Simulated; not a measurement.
# Band gap of HfS2 (1T monolayer) from density functionals to GW, part 2 of 2

What gap does each level of theory give for HfS2 (1T monolayer), and in what time?

Density functionals, hybrids and G0W0, plane waves, PAW. Known limits of the many-body steps: finite bands, screening cutoff and k mesh; no spin-orbit coupling in G0W0; screening cutoff under 40 eV in some runs.

So far. Step 3 (PBE+SOC on the 6×6×1 mesh): Over mesh and listed points the gap is 1.157 eV, from k = Γ to k = (0.500, 0.000, 0.000). The least direct gap found is 1.960 eV, at k = Γ. PBE+SOC against PBE: 1.157 − 1.219 = −0.062 eV, with the same mesh, set of files (read in its fully relativistic form for the spin-orbit run) and cutoff, and both edges at the same k points.

### Step 5. G0W0@PBE, 6×6×1 mesh, 438 empty bands, screening to 70 eV, PAW set soft_1 files

G0W0 replaces the xc potential by a self-energy built once from the orbitals of the start. Levels are corrected in the window of bands that the input names, at points of the mesh.

This step: G0W0 on PBE, plane waves, PAW; PAW set soft_1.

The input, input.yaml:

```yaml
crystal:
  lattice:
    - [3.6221838344, 0.0, 0.0]
    - [-1.8110919172, 3.1369032178, 0.0]
    - [0.0, 0.0, 29.0]
  atoms:
    - { symbol: Hf, position: [0.0, 0.0, 0.5] }
    - { symbol: S, position: [0.3333333333, 0.6666666667, 0.5501038486] }
    - { symbol: S, position: [0.6666666667, 0.3333333333, 0.4498961514] }
  periodic: [true, true, false]
kpoints:
  mp_grid: { grid: [6, 6, 1] }
hamiltonian:
  xc: pbe
  pseudopotentials: { kind: paw, paw: { folder: soft_1 } }
scf:
  occupations: { method: fixed }
  convergence: { dr2_threshold: 1.0e-10 }
gw:
  n_empty_bands: 438
  ecut_chi: 70.0
  qp_bands: [v2, c2]
  qp_kpoints: band_edges
  screening: { model: contour_deformation }
```

Command:

```bash
$ dft run input.yaml --threads 3 --pin off --max-ram 92160MiB --backend cuda --events-out ev --progress --plain --runs-dir out --devices 1 --max-vram 13GiB
```

Numbers of over 12 decimals in the logs are rounded to 6 here.

Output:

```text
GPUs: using 1 of 1 available (devices: 1).
[...]
GPU FFT provider: cuFFT
GPU libraries: cuBLAS 13.8.2, cuFFT 12.4.0, cuSOLVER 12.3.4
Crystal: 3 atoms, lattice volume = 329.511 Å³
Basis set: ecut = 420 eV, 6337 PW (Γ)
Bands: 23, of which v1, the nominal top of the filled ones, is band 19 counted from 1 (18 counted from 0)
Symmetry: 12 space group operations
[...]
k-points: 7 of 36
[...]
1    21     -3.5147   -11.2168    -4.5426   -16.5180  0.7194    -2.7298    -2.7560  root
[...]
6    18     -8.2331   -18.3721     2.6568   -15.1577  0.6788    -8.8038    -8.7905  root
     6    19     -8.1521   -18.1485     2.7547   -14.7276  0.6975    -8.8384    -8.8183  root
     6    20     -3.5360   -10.2892    -4.7812   -15.8182  0.7276    -2.7621    -2.7883  root
     6    21     -2.7289   -10.9504    -4.8450   -16.5577  0.7024    -1.9437    -1.9666  root
[key lines of the parts left out:]
SCF converged after 11 iterations
Free energy (F): -17531.032291 eV
Fermi energy:    -6.341305 eV
```

Wall time 20 s (1 × NVIDIA H100 80GB HBM3 (shared by 6 runs) with 3 threads of AMD EPYC 7R13 (Zen 3), shared host); peak memory 1.8 GiB; 28 s of CPU time.

This step gave:

- bands summed: 457
- plane waves in the screening matrix: 477
- G0W0 gap over the corrected points: 2.375 eV
- k of the valence top: 0, 0, 0
- k of the conduction bottom: 0, -0.5, 0
- starting gap on the mesh: 1.219 eV
- Z at the valence top: 0.7286
- Z at the conduction bottom: 0.7386
- least direct G0W0 gap over the corrected points: 3.317 eV

Over all 7 irreducible mesh points the G0W0 gap is 2.375 eV, from k = Γ to k = (0.000, -0.500, 0.000). The PBE gap of this run on the mesh is 1.219 eV. The two states that bound the G0W0 gap lie that far apart at the start, so the correction of the gap is 2.375 − 1.219 = +1.156 eV.

### Step 6. The ladder

Each gap is the least one over the points named; times are wall times on shared hosts, not benchmarks. A G0W0 time includes the run's own self-consistent start. Runs with listed points see these and the mesh alone, so an edge that moves elsewhere is missed. Rows marked * are further runs, not shown as steps, whose inputs differ from the G0W0 step on the same start in the columns given; solver thresholds can differ too. Symmetry makes (0.500, 0.000, 0.000) and (0.000, -0.500, 0.000) one point.

```tsv
level	mesh	files, cutoff	bands summed, screening	points	gap (eV)	valence top	conduction bottom	least direct gap (eV)	time
PBE	6×6×1	soft_1 PAW, 420 eV	-	mesh and path	1.219	Γ	(0.500, 0.000, 0.000)	2.051	4.2 s
PBE+SOC	6×6×1	soft_1 PAW, 420 eV	-	mesh and listed points	1.157	Γ	(0.500, 0.000, 0.000)	1.960	6.6 s
HSE06	6×6×1	soft_1 PAW, 420 eV	-	mesh and listed points	2.057	Γ	(0.500, 0.000, 0.000)	3.014	20 s
G0W0@PBE*	6×6×1	soft_1 PAW, 420 eV	194, 38 eV	all 7 irreducible mesh points	2.305	Γ	(0.000, -0.500, 0.000)	3.270	12 s
G0W0@PBE	6×6×1	soft_1 PAW, 420 eV	457, 70 eV	all 7 irreducible mesh points	2.375	Γ	(0.000, -0.500, 0.000)	3.317	20 s
```

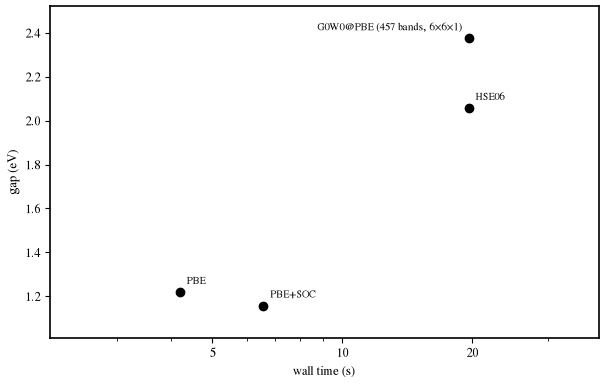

Gap against wall time for the runs shown as steps.

### Step 7. Outcome

* PBE, over mesh and path: 1.219 eV
* PBE+SOC, over mesh and listed points: 1.157 eV
* HSE06, over mesh and listed points: 2.057 eV
* G0W0@PBE (457 bands, 6×6×1), over all 7 irreducible mesh points: 2.375 eV
* known limits: finite bands, screening cutoff and k mesh; no spin-orbit coupling in G0W0; screening cutoff under 40 eV in some runs

The rows run from 1.157 eV (PBE+SOC) to 2.375 eV (G0W0@PBE (457 bands, 6×6×1)). They differ in bands and screening cutoff of G0W0 and the points over which the gap was sought as well as in level, so only pairs that share these are like for like. PBE+SOC against PBE: 1.157 − 1.219 = −0.062 eV, with the same mesh, set of files (read in its fully relativistic form for the spin-orbit run) and cutoff, and both edges at the same k points. The spin-orbit run sees mesh and listed points alone, so its gap is an upper bound: the coupling can move an edge off these points, and the change over the zone, its sign included where it is small, is not known. HSE06 against PBE: 2.057 − 1.219 = +0.838 eV, with the same mesh, files and cutoff, and both edges at the same k points. G0W0@PBE (457 bands, 6×6×1) moves the gap of its own start on the mesh by 2.375 − 1.219 = +1.156 eV, between the same two levels. Both edges that PBE shows over mesh and path lie at k points where levels were corrected. Levels at other points were not corrected, so a lower G0W0 gap elsewhere in the zone is not ruled out. What spin-orbit coupling does to the G0W0 levels was not computed, so no sum with the G0W0 gap is formed. For G0W0@PBE: from 194 bands and 38 eV to 457 bands and 70 eV the gap moves by 2.375 − 2.305 = +0.070 eV; bands and screening cutoff rise together, so their parts are not told apart. Two runs can't test a law of convergence, so the limit is not known. The G0W0 runs are scalar-relativistic. No pair of G0W0 runs that differ in the mesh alone is shown (6×6×1 is a supercell whose nearest images lie 22 Å apart), so the error from the mesh is not known here. G0W0 is shown with one set of atomic data (soft_1 PAW), so the error from the files is not known here. A screening cutoff under 40 eV is crude: G0W0@PBE with 194 bands at 38 eV.

[Paths, hosts, dates, memory and timing lines, banners, echoed tables and standing remarks are left out of the program output.]

[Logs are printed without paths, hosts, clocks, repeated set-up lines and the standing remarks that a program may print on its own settings, such as how far it seeks lower states.]

[Runs of the session that timed out or met a known fault of the program may be left out.]

[Cells called generated may have been cut or substituted from an entry of the Crystallography Open Database or the Materials Project.]

[Hosts, paths, dates, database ids (printed as entryN), source tags and the programs' standing remarks are cut or masked in the printed files.]
